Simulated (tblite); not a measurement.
Geometry relaxation of C6H11FO2Si (part 2 of 4)

The same run, continued: C6H11FO2Si; GFN2-xTB geometry optimisation, gas phase (tblite 0.8.0). It belongs to a series of runs on one base structure; here: H on C replaced by COCH3.

Geometry of the input (Å):
```
C  3.3691  -0.5683  -0.0139
C  1.9067  -0.5109  -0.4293
O  1.5365  -1.0054  -1.4766
C  0.9778  0.2060  0.4974
C  -0.3644  0.0481  0.5310
C  -1.1602  -0.9129  -0.3519
C  -1.6388  -0.2701  -1.6521
F  -2.5611  0.6893  -1.3497
Si -1.4048  1.0725  1.7025
O  -2.2853  2.1978  0.8543
H  3.4646  -0.4549  1.0678
H  3.7747  -1.5402  -0.2898
H  3.9020  0.2353  -0.5092
H  1.4797  0.8875  1.1822
H  -2.0255  -1.2873  0.2059
H  -0.5600  -1.7995  -0.5677
H  -2.1240  -1.0136  -2.2834
H  -0.8312  0.1962  -2.2097
H  -2.3402  0.1863  2.4332
H  -0.5139  1.7664  2.6702
H  -2.6105  1.8945  -0.0114
```

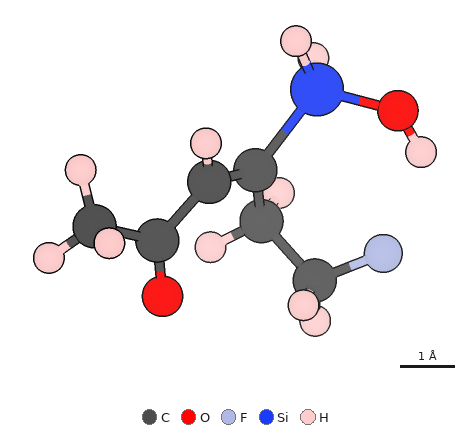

Figure 1. The geometry at step 32 of the log (ball-and-stick view, seen at a tilt).

Trajectory as extended XYZ, continued
```
21
Properties=species:S:1:pos:R:3:forces:R:3 step=21 energy=-899.88480
C     3.2962   -0.5714   -0.0057   -0.0040   0.0020   0.0010
C     1.8511   -0.5512   -0.4486   -0.0310  -0.0290   0.0070
O     1.4882   -1.1006   -1.4702    0.0310  -0.0360  -0.0090
C     0.9502    0.1846    0.4483   -0.0010   0.0220  -0.0210
C    -0.3807    0.0433    0.5281   -0.0030  -0.0340  -0.0620
C    -1.1211   -0.9349   -0.3429   -0.0060  -0.0010   0.0120
C    -1.5759   -0.3121   -1.6613    0.0400  -0.0340   0.0610
F    -2.5532    0.6431   -1.4444    0.0400  -0.0150  -0.0130
Si   -1.4062    1.0901    1.7469   -0.0050   0.0170  -0.0350
O    -2.2303    2.2427    0.9691    0.0030  -0.0140   0.0020
H     3.3842   -0.4548    1.0702    0.0110  -0.0270   0.0140
H     3.7679   -1.4963   -0.3261    0.0070  -0.0180  -0.0200
H     3.8174    0.2531   -0.4889    0.0030   0.0480  -0.0110
H     1.4453    0.8652    1.1263   -0.0150   0.0470   0.0090
H    -2.0002   -1.3127    0.1859    0.0050   0.0290  -0.0110
H    -0.4746   -1.7755   -0.6082   -0.0430   0.0480   0.0050
H    -2.0264   -1.0684   -2.3125    0.0350   0.0540   0.0170
H    -0.7481    0.1876   -2.1715   -0.0310  -0.0200   0.0170
H    -2.2848    0.1449    2.4376   -0.0520  -0.0170   0.0260
H    -0.5534    1.8584    2.6406    0.0280  -0.0160  -0.0100
H    -2.6546    2.0819    0.1268   -0.0130  -0.0060   0.0190
21
Properties=species:S:1:pos:R:3:forces:R:3 step=23 energy=-899.88666
C     3.2946   -0.5721   -0.0073   -0.0210   0.0080   0.0080
C     1.8483   -0.5568   -0.4475   -0.0080  -0.0110  -0.0060
O     1.4869   -1.1124   -1.4663    0.0160  -0.0350   0.0010
C     0.9475    0.1845    0.4451    0.0220   0.0400  -0.0380
C    -0.3833    0.0457    0.5228    0.0310  -0.0430  -0.0170
C    -1.1187   -0.9366   -0.3433   -0.0220  -0.0270   0.0140
C    -1.5686   -0.3154   -1.6607    0.0150   0.0070   0.0240
F    -2.5432    0.6397   -1.4393   -0.0160   0.0210  -0.0260
Si   -1.4048    1.0906    1.7433   -0.0320   0.0210   0.0130
O    -2.2324    2.2450    0.9734   -0.0020   0.0120  -0.0010
H     3.3800   -0.4592    1.0695    0.0260  -0.0350   0.0060
H     3.7680   -1.4956   -0.3327    0.0100   0.0330  -0.0080
H     3.8084    0.2610   -0.4858    0.0020   0.0030  -0.0010
H     1.4382    0.8727    1.1182    0.0160   0.0370   0.0110
H    -1.9998   -1.3096    0.1819   -0.0340  -0.0040   0.0220
H    -0.4723   -1.7768   -0.6035   -0.0180   0.0050  -0.0020
H    -2.0186   -1.0666   -2.3168    0.0260   0.0290   0.0120
H    -0.7419    0.1876   -2.1665    0.0140  -0.0120  -0.0130
H    -2.2834    0.1486    2.4397   -0.0450  -0.0210   0.0130
H    -0.5500    1.8526    2.6414    0.0270  -0.0120  -0.0250
H    -2.6639    2.0901    0.1338   -0.0070  -0.0150   0.0150
21
Properties=species:S:1:pos:R:3:forces:R:3 step=25 energy=-899.88804
C     3.2921   -0.5720   -0.0079    0.0070   0.0050   0.0030
C     1.8459   -0.5616   -0.4475    0.0280   0.0240  -0.0180
O     1.4869   -1.1239   -1.4637   -0.0050  -0.0290   0.0250
C     0.9468    0.1877    0.4401    0.0020   0.0300  -0.0220
C    -0.3835    0.0449    0.5189    0.0090   0.0180   0.0700
C    -1.1186   -0.9393   -0.3424   -0.0140  -0.0010   0.0200
C    -1.5624   -0.3170   -1.6587   -0.0210   0.0460  -0.0250
F    -2.5371    0.6384   -1.4385   -0.0260   0.0330  -0.0220
Si   -1.4057    1.0912    1.7417   -0.0190  -0.0300   0.0290
O    -2.2337    2.2482    0.9770    0.0000   0.0180   0.0040
H     3.3785   -0.4650    1.0696    0.0220  -0.0270  -0.0020
H     3.7687   -1.4925   -0.3380    0.0130   0.0440  -0.0080
H     3.8017    0.2667   -0.4835   -0.0110  -0.0230   0.0170
H     1.4344    0.8803    1.1129    0.0170   0.0030  -0.0310
H    -2.0019   -1.3081    0.1808   -0.0380  -0.0200   0.0310
H    -0.4717   -1.7774   -0.6008   -0.0010  -0.0510  -0.0080
H    -2.0106   -1.0636   -2.3189    0.0020  -0.0150  -0.0070
H    -0.7364    0.1864   -2.1636    0.0440   0.0010  -0.0090
H    -2.2856    0.1493    2.4420   -0.0150   0.0070  -0.0160
H    -0.5458    1.8486    2.6399    0.0170  -0.0140  -0.0340
H    -2.6711    2.0956    0.1403   -0.0100  -0.0180   0.0020
21
Properties=species:S:1:pos:R:3:forces:R:3 step=28 energy=-899.89116
C     3.2884   -0.5711   -0.0083    0.0290  -0.0010  -0.0050
C     1.8439   -0.5677   -0.4492   -0.0070   0.0310   0.0040
O     1.4874   -1.1539   -1.4528   -0.0280   0.0020   0.0480
C     0.9454    0.1992    0.4254   -0.0420  -0.0160   0.0250
C    -0.3833    0.0441    0.5189   -0.0410   0.0040   0.0500
C    -1.1204   -0.9446   -0.3373    0.0000   0.0380  -0.0100
C    -1.5513   -0.3146   -1.6566   -0.0150   0.0040  -0.0230
F    -2.5265    0.6419   -1.4399    0.0170   0.0140  -0.0350
Si   -1.4112    1.0894    1.7414    0.0230  -0.0280   0.0000
O    -2.2366    2.2550    0.9843    0.0110  -0.0250   0.0070
H     3.3803   -0.4826    1.0700   -0.0030   0.0060   0.0060
H     3.7736   -1.4801   -0.3527    0.0300  -0.0080  -0.0290
H     3.7865    0.2776   -0.4756    0.0160   0.0190   0.0290
H     1.4284    0.8994    1.0950    0.0370  -0.0170  -0.0720
H    -2.0115   -1.3057    0.1829    0.0410  -0.0070  -0.0140
H    -0.4739   -1.7856   -0.5948   -0.0510  -0.0160   0.0200
H    -1.9936   -1.0580   -2.3241   -0.0260  -0.0210  -0.0050
H    -0.7181    0.1841   -2.1572    0.0060   0.0120   0.0380
H    -2.2952    0.1527    2.4446    0.0000   0.0140  -0.0320
H    -0.5324    1.8350    2.6304    0.0010   0.0070  -0.0120
H    -2.6885    2.1024    0.1551    0.0020  -0.0120   0.0080
21
Properties=species:S:1:pos:R:3:forces:R:3 step=30 energy=-899.89291
C     3.2884   -0.5706   -0.0088   -0.0040   0.0070  -0.0070
C     1.8427   -0.5683   -0.4492   -0.0300  -0.0270   0.0320
O     1.4853   -1.1700   -1.4432   -0.0270   0.0100   0.0170
C     0.9419    0.2042    0.4191    0.0000  -0.0310   0.0210
C    -0.3856    0.0437    0.5225   -0.0020  -0.0430  -0.0530
C    -1.1216   -0.9450   -0.3351   -0.0140   0.0020  -0.0220
C    -1.5465   -0.3128   -1.6573    0.0130  -0.0340   0.0130
F    -2.5199    0.6457   -1.4430    0.0220   0.0060  -0.0400
Si   -1.4131    1.0871    1.7418    0.0160   0.0270  -0.0020
O    -2.2375    2.2562    0.9884    0.0100  -0.0340   0.0000
H     3.3816   -0.4919    1.0705   -0.0100   0.0080  -0.0030
H     3.7787   -1.4734   -0.3630    0.0130  -0.0030  -0.0230
H     3.7798    0.2848   -0.4690    0.0360   0.0440   0.0260
H     1.4282    0.9087    1.0797    0.0390   0.0140  -0.0280
H    -2.0143   -1.3048    0.1833    0.0280   0.0050  -0.0200
H    -0.4793   -1.7918   -0.5897   -0.0520   0.0350   0.0240
H    -1.9870   -1.0563   -2.3274   -0.0150   0.0100   0.0110
H    -0.7075    0.1840   -2.1511   -0.0210   0.0050   0.0330
H    -2.3007    0.1561    2.4433   -0.0180  -0.0130  -0.0110
H    -0.5249    1.8273    2.6242    0.0040   0.0250   0.0130
H    -2.6977    2.1042    0.1634    0.0120  -0.0100   0.0150
21
Properties=species:S:1:pos:R:3:forces:R:3 step=32 energy=-899.89431
C     3.2879   -0.5696   -0.0099   -0.0130   0.0150  -0.0100
C     1.8398   -0.5712   -0.4476    0.0000  -0.0520   0.0200
O     1.4807   -1.1835   -1.4341   -0.0200  -0.0020  -0.0090
C     0.9387    0.2060    0.4155    0.0430  -0.0300   0.0120
C    -0.3879    0.0416    0.5232    0.0330  -0.0020  -0.0530
C    -1.1234   -0.9452   -0.3347   -0.0180  -0.0220   0.0030
C    -1.5418   -0.3134   -1.6578    0.0050  -0.0130   0.0110
F    -2.5129    0.6486   -1.4494    0.0040   0.0080  -0.0230
Si   -1.4128    1.0858    1.7425    0.0100   0.0180   0.0090
O    -2.2372    2.2565    0.9931    0.0030  -0.0080  -0.0050
H     3.3807   -0.4989    1.0706   -0.0090  -0.0020  -0.0190
H     3.7834   -1.4674   -0.3729   -0.0120   0.0290  -0.0060
H     3.7757    0.2936   -0.4611    0.0170   0.0240   0.0290
H     1.4308    0.9166    1.0645    0.0080   0.0210   0.0110
H    -2.0148   -1.3050    0.1821   -0.0410   0.0060   0.0040
H    -0.4859   -1.7951   -0.5844   -0.0010   0.0080  -0.0030
H    -1.9815   -1.0554   -2.3299   -0.0050   0.0110   0.0050
H    -0.6992    0.1841   -2.1437   -0.0060  -0.0050   0.0010
H    -2.3052    0.1574    2.4413   -0.0090  -0.0150  -0.0040
H    -0.5190    1.8244    2.6201    0.0010   0.0250   0.0230
H    -2.7049    2.1071    0.1722    0.0100  -0.0140   0.0020
21
Properties=species:S:1:pos:R:3:forces:R:3 step=35 energy=-899.89546
C     3.2865   -0.5671   -0.0121    0.0110   0.0040  -0.0060
C     1.8378   -0.5787   -0.4453    0.0140   0.0100  -0.0220
O     1.4750   -1.1965   -1.4272    0.0050  -0.0220   0.0010
C     0.9400    0.2045    0.4138   -0.0010  -0.0070   0.0080
C    -0.3871    0.0409    0.5200   -0.0050   0.0250   0.0320
C    -1.1267   -0.9472   -0.3332    0.0000   0.0070   0.0160
C    -1.5375   -0.3145   -1.6575   -0.0120   0.0160  -0.0080
F    -2.5065    0.6517   -1.4576   -0.0050   0.0050   0.0060
Si   -1.4109    1.0853    1.7438    0.0160  -0.0130  -0.0020
O    -2.2364    2.2566    0.9972    0.0020   0.0090  -0.0010
H     3.3786   -0.5055    1.0688   -0.0090  -0.0100  -0.0010
H     3.7863   -1.4588   -0.3824    0.0100   0.0150  -0.0110
H     3.7728    0.3037   -0.4512   -0.0180   0.0090   0.0130
H     1.4330    0.9249    1.0528   -0.0140  -0.0190   0.0100
H    -2.0204   -1.3041    0.1819   -0.0290   0.0190   0.0080
H    -0.4908   -1.7978   -0.5810    0.0090  -0.0200  -0.0090
H    -1.9766   -1.0539   -2.3318   -0.0020  -0.0060  -0.0090
H    -0.6921    0.1829   -2.1374    0.0110  -0.0180  -0.0150
H    -2.3095    0.1568    2.4390    0.0260   0.0050  -0.0140
H    -0.5142    1.8251    2.6189   -0.0150   0.0090   0.0160
H    -2.7101    2.1084    0.1801    0.0070  -0.0170  -0.0130
21
Properties=species:S:1:pos:R:3:forces:R:3 step=37 energy=-899.89594
C     3.2870   -0.5657   -0.0132    0.0020  -0.0020   0.0010
C     1.8384   -0.5810   -0.4455   -0.0100   0.0200  -0.0130
O     1.4736   -1.2020   -1.4247    0.0190  -0.0160   0.0070
C     0.9413    0.2028    0.4141   -0.0230   0.0070  -0.0090
C    -0.3863    0.0421    0.5199   -0.0150  -0.0260   0.0150
C    -1.1283   -0.9476   -0.3314   -0.0010   0.0140  -0.0080
C    -1.5371   -0.3138   -1.6575    0.0030  -0.0040   0.0020
F    -2.5048    0.6540   -1.4597    0.0030  -0.0020   0.0080
Si   -1.4093    1.0850    1.7441    0.0030   0.0150  -0.0040
O    -2.2361    2.2560    0.9975    0.0040   0.0000  -0.0040
H     3.3779   -0.5088    1.0677   -0.0090  -0.0130   0.0100
H     3.7883   -1.4543   -0.3869    0.0280  -0.0010  -0.0190
H     3.7715    0.3085   -0.4462   -0.0160   0.0190  -0.0010
H     1.4329    0.9271    1.0498   -0.0040  -0.0270   0.0130
H    -2.0254   -1.3013    0.1827    0.0170   0.0280  -0.0050
H    -0.4930   -1.8002   -0.5800   -0.0240   0.0140   0.0110
H    -1.9763   -1.0530   -2.3327    0.0010   0.0020   0.0020
H    -0.6893    0.1812   -2.1365   -0.0010  -0.0190  -0.0090
H    -2.3097    0.1573    2.4368    0.0250  -0.0020  -0.0060
H    -0.5134    1.8253    2.6201   -0.0180   0.0060   0.0130
H    -2.7108    2.1055    0.1810    0.0130  -0.0120  -0.0050
21
Properties=species:S:1:pos:R:3:forces:R:3 step=39 energy=-899.89684
C     3.2883   -0.5631   -0.0155   -0.0170  -0.0020   0.0070
C     1.8391   -0.5833   -0.4469   -0.0260  -0.0100   0.0220
O     1.4727   -1.2138   -1.4195    0.0230   0.0040   0.0080
C     0.9416    0.2003    0.4139   -0.0180   0.0190  -0.0420
C    -0.3861    0.0419    0.5218    0.0000  -0.0650  -0.0320
C    -1.1317   -0.9468   -0.3289   -0.0090   0.0110  -0.0330
C    -1.5365   -0.3129   -1.6576    0.0230  -0.0270   0.0090
F    -2.5014    0.6582   -1.4628    0.0180  -0.0060   0.0030
Si   -1.4057    1.0860    1.7445   -0.0210   0.0450   0.0060
O    -2.2353    2.2551    0.9971    0.0070  -0.0090  -0.0140
H     3.3755   -0.5162    1.0665   -0.0010  -0.0190   0.0030
H     3.7948   -1.4457   -0.3970    0.0260   0.0110  -0.0160
H     3.7678    0.3192   -0.4367   -0.0120   0.0200  -0.0100
H     1.4326    0.9277    1.0461    0.0090  -0.0280   0.0220
H    -2.0334   -1.2934    0.1837    0.0490   0.0230  -0.0120
H    -0.4995   -1.8036   -0.5770   -0.0500   0.0460   0.0320
H    -1.9760   -1.0514   -2.3341   -0.0010   0.0070   0.0210
H    -0.6845    0.1759   -2.1361   -0.0140  -0.0050  -0.0020
H    -2.3070    0.1578    2.4321    0.0090  -0.0210   0.0170
H    -0.5141    1.8267    2.6243   -0.0130   0.0070   0.0080
H    -2.7102    2.0983    0.1816    0.0170  -0.0010   0.0020
21
Properties=species:S:1:pos:R:3:forces:R:3 step=42 energy=-899.89892
C     3.2885   -0.5567   -0.0206   -0.0120   0.0050   0.0080
C     1.8377   -0.5920   -0.4483    0.0070  -0.0340   0.0280
O     1.4722   -1.2435   -1.4069   -0.0040   0.0150  -0.0060
C     0.9401    0.1968    0.4078    0.0120   0.0060  -0.0210
C    -0.3865    0.0369    0.5239    0.0080   0.0470  -0.0280
C    -1.1406   -0.9434   -0.3263    0.0030   0.0090  -0.0030
C    -1.5318   -0.3134   -1.6584    0.0060  -0.0020  -0.0190
F    -2.4901    0.6660   -1.4717    0.0270   0.0070  -0.0070
Si   -1.3984    1.0914    1.7465   -0.0180  -0.0190   0.0110
O    -2.2315    2.2553    0.9968    0.0080   0.0000  -0.0180
H     3.3678   -0.5370    1.0635    0.0270  -0.0220  -0.0120
H     3.8130   -1.4210   -0.4231   -0.0080   0.0490   0.0020
H     3.7535    0.3469   -0.4147   -0.0330  -0.0110   0.0020
H     1.4327    0.9234    1.0402    0.0100  -0.0290   0.0110
H    -2.0473   -1.2737    0.1847    0.0030  -0.0130   0.0060
H    -0.5186   -1.8070   -0.5669   -0.0080  -0.0170   0.0210
H    -1.9733   -1.0487   -2.3356   -0.0220  -0.0240   0.0160
H    -0.6729    0.1624   -2.1359    0.0000   0.0340  -0.0050
H    -2.2974    0.1545    2.4242   -0.0100  -0.0220   0.0450
H    -0.5187    1.8345    2.6354    0.0000   0.0020  -0.0100
H    -2.7073    2.0853    0.1848    0.0040   0.0180  -0.0210
21
Properties=species:S:1:pos:R:3:forces:R:3 step=44 energy=-899.90017
C     3.2864   -0.5532   -0.0224    0.0110  -0.0010   0.0030
C     1.8360   -0.6004   -0.4467    0.0090   0.0090  -0.0260
O     1.4714   -1.2607   -1.3995   -0.0150  -0.0050  -0.0070
C     0.9393    0.1970    0.4007    0.0070  -0.0180   0.0440
C    -0.3867    0.0372    0.5218   -0.0160   0.0880   0.0110
C    -1.1447   -0.9415   -0.3257    0.0140   0.0040   0.0230
C    -1.5267   -0.3146   -1.6602   -0.0160   0.0210  -0.0200
F    -2.4800    0.6701   -1.4771    0.0070   0.0200  -0.0120
Si   -1.3970    1.0931    1.7484    0.0020  -0.0550  -0.0060
O    -2.2290    2.2564    0.9965    0.0030  -0.0030  -0.0050
H     3.3658   -0.5514    1.0613    0.0350  -0.0100   0.0100
H     3.8225   -1.4030   -0.4382   -0.0050   0.0180  -0.0080
H     3.7406    0.3617   -0.4027   -0.0440  -0.0020   0.0130
H     1.4331    0.9201    1.0360    0.0140  -0.0140   0.0000
H    -2.0531   -1.2647    0.1851   -0.0270  -0.0100   0.0100
H    -0.5294   -1.8102   -0.5584    0.0310  -0.0500   0.0020
H    -1.9713   -1.0491   -2.3356   -0.0170  -0.0260  -0.0010
H    -0.6650    0.1585   -2.1351    0.0070   0.0180  -0.0150
H    -2.2936    0.1508    2.4251    0.0020   0.0010   0.0340
H    -0.5200    1.8377    2.6393   -0.0030  -0.0060  -0.0200
H    -2.7077    2.0830    0.1871    0.0010   0.0210  -0.0300
```

Timing: the GFN2-xTB geometry optimisation behind this (21 atoms in its input) took 0.77 s of wall time on one thread of Arm Neoverse V1, with a peak memory of 0.18 GiB. The host was shared with other jobs.
